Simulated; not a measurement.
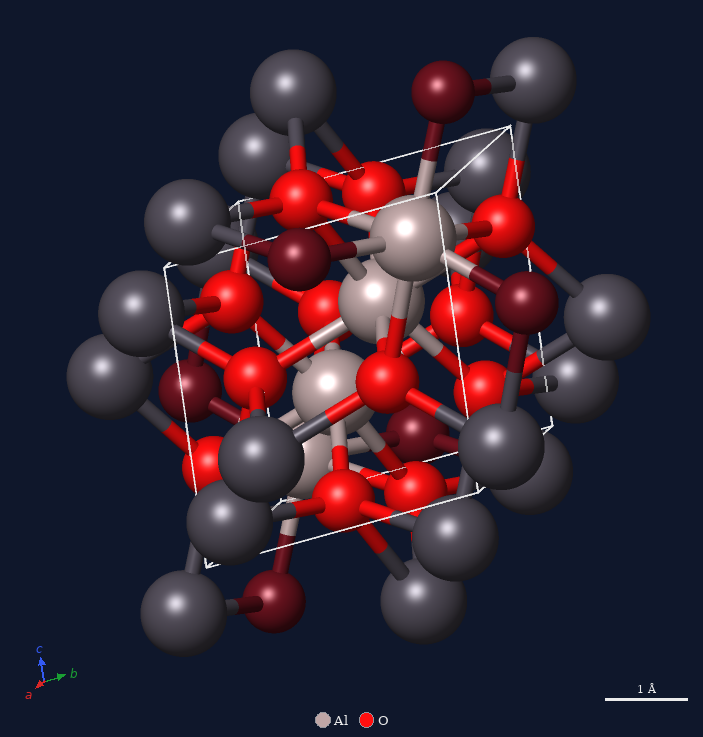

The figure gives a ball-and-stick picture of the atoms, viewed slightly off an axis. The simulation cell is drawn as a box. Every bond is drawn to its end, so some atoms lie outside the box, in fainter colours.

This input was run:
```yaml
crystal:
  lattice:
    - [2.379361413, 1.3737249523, 4.3315939886]
    - [-2.379361413, 1.3737249523, 4.3315939886]
    - [0.0, -2.7474499046, 4.3315939886]
  atoms:
    - { symbol: Al, position: [0.8519115234, 0.8519115234, 0.8519115234] }
    - { symbol: Al, position: [0.3519115234, 0.3519115234, 0.3519115234] }
    - { symbol: Al, position: [0.1480884766, 0.1480884766, 0.1480884766] }
    - { symbol: Al, position: [0.6480884766, 0.6480884766, 0.6480884766] }
    - { symbol: O, position: [0.4436339008, 0.0563660992, 0.75] }
    - { symbol: O, position: [0.0563660992, 0.75, 0.4436339008] }
    - { symbol: O, position: [0.5563660992, 0.9436339008, 0.25] }
    - { symbol: O, position: [0.25, 0.5563660992, 0.9436339008] }
    - { symbol: O, position: [0.9436339008, 0.25, 0.5563660992] }
    - { symbol: O, position: [0.75, 0.4436339008, 0.0563660992] }
kpoints:
  mp_grid: { grid: [6, 6, 6] }
hamiltonian:
  xc: r2scan
scf:
  occupations: { method: fixed }
dielectric: {}
```
Run as:
```sh
dft run input.yaml --threads 2 --pin off --max-ram 20275MiB --backend cpu --events-out ev --progress --plain --runs-dir out
```

Computational set-up: DFT, r2SCAN, plane waves, PAW, a 500 eV plane-wave basis, k-points on a 6×6×6 grid, no spin polarisation.

> How large a gap does the method give, if there is one?

An insulator at this level, with a gap of 7.14 eV, direct.

> State the electronic part of the dielectric constant.

ε∞ averages 3.1.

Origin of the cell: a structure type filled with these elements by a generator (whether the compound takes this form wasn't checked). Earlier steps of the study may have refined or changed the cell and positions. The program was used for an electronic-structure calculation on it.

Timing: the run behind this (10 atoms in its input) took 82 s (wall time) on 2 threads of AMD EPYC 7R13 (Zen 3), with a peak memory of 2 GiB. The host was shared with other jobs. The program was a development build.
